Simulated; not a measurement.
```xyz
4
charge -1, multiplicity 1
O    -0.8163    0.6782   -0.5709
C     1.1919   -1.2657    0.9610
Si   -0.2746   -0.7272    0.2494
H    -0.1011    1.3148   -0.6394
```

Work out the structure from the coordinates.

It has 4 atoms: 1 carbon, 1 hydrogen, 1 oxygen and 1 silicon (CHOSi⁻). This geometry has Cs symmetry. All atoms lie on one plane. Coordination: 1 O bent; 1 Si bent.

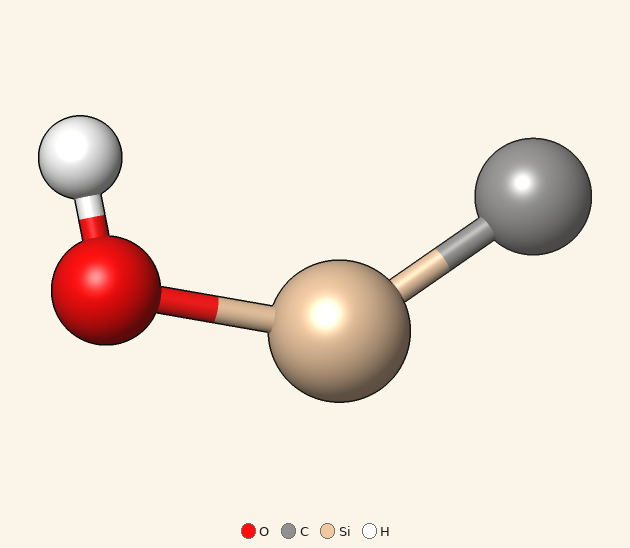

Simulated data, not a measurement (program: the program).

Timing: the r2SCAN-D4/def2-TZVPPD run behind this (4 atoms in its input) needed 3.5 s (wall time) on 2 threads of Arm Neoverse V2. The host was shared with other jobs. The program was a development build.
